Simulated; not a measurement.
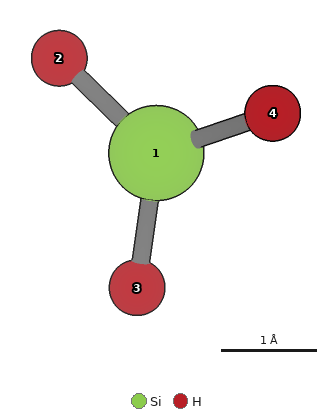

Figure 1. The structure as given in the input (ball-and-stick view, seen at a tilt; atoms are numbered from 1 in the order of the input).

Single-point calculation, with input and output: SiH$_{3}$ (charge +1)

System: SiH$_{3}$, charge +1.
Method: r2SCAN0/aug-cc-pVTZ, RKS.

The geometry comes from this level: PBE0-D4/def2-TZVP.

### The input
```yaml
crystal:
  periodic: [false, false, false]
  atoms:
    - {symbol: Si, position_ang: [-0.000000, -0.000000, 0.000000]}
    - {symbol: H, position_ang: [0.686900, 0.675400, 1.113000]}
    - {symbol: H, position_ang: [-0.118400, -1.467200, -0.009900]}
    - {symbol: H, position_ang: [-0.568500, 0.791700, -1.103100]}
basis:
  gaussian:
    orbitals: aug-cc-pVTZ
total_charge: 1
output: {orbitals: {seedname: orbitals}}
accuracy: high
hamiltonian:
  xc: {name: r2SCAN0}
```

Hardware: 1 thread of Arm Neoverse V1, 24 GiB of memory available, shared host.

Launch command:
```bash
dft run in.yaml --threads 1 --pin off --max-ram 3480MiB --events-out events.jsonl --progress --plain --runs-dir runs
```

### What the program printed
```
Functional definition: r2SCAN0
  name "r2SCAN0"
  parameter a = 0.25
  parameter k0 = 0.174
  parameter k1 = 0.065
  parameter a1 = 4.9479
  exchange = (1 - a)*r2scan_x(k0 = k0, k1 = k1, a1 = a1) + a*exact_x
  correlation = r2scan_c
1784 factors; integrals over basis functions are off by at most 3.7e-9 eV
mean field evaluation 1: about -7915.6088 eV, gradient 9.7e0 eV
mean field evaluation 2: about -7915.8538 eV, gradient 2.4e0 eV
mean field evaluation 4: about -7915.8620 eV, gradient 6.3e-1 eV
mean field evaluation 8: about -7915.8626 eV, gradient 2.3e-3 eV
mean field evaluation 16: about -7915.8626 eV, gradient 5.5e-8 eV
mean field -7915.86263455 eV, -290.9025862552 hartree, gradient 5.5e-8 eV, S^2 0.000000; 0 other end points of the search recorded, 0 dependent functions left out
reference -7915.86263524 eV, -290.9025862808 hartree; 8, 8 occupied and 111, 111 virtual orbitals, 1784 factors
Total energy: -7915.86263524 eV, -290.9025862808 hartree
```

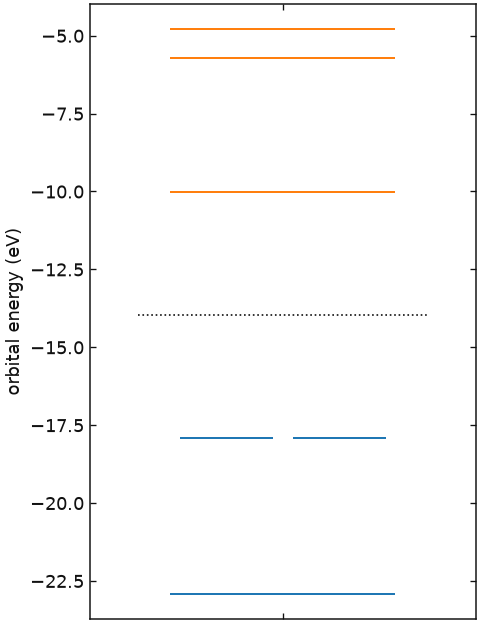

Figure 2. Orbital energies near the frontier; the dotted line parts filled from empty levels, and levels within 0.02 eV of each other stand side by side. Highest filled −17.91 eV, lowest empty −10.02 eV, 7.89 eV apart.

### Results in brief

| quantity | value |
| --- | --- |
| outcome | converged |
| total energy | −290.902586 hartree |
| basis functions | 119 |
| SCF solution under orbital rotations | stable |
| HOMO | −17.91 eV |
| LUMO | −10.02 eV |
| wall time | 8.1 s |
| peak memory | 0.31 GiB |
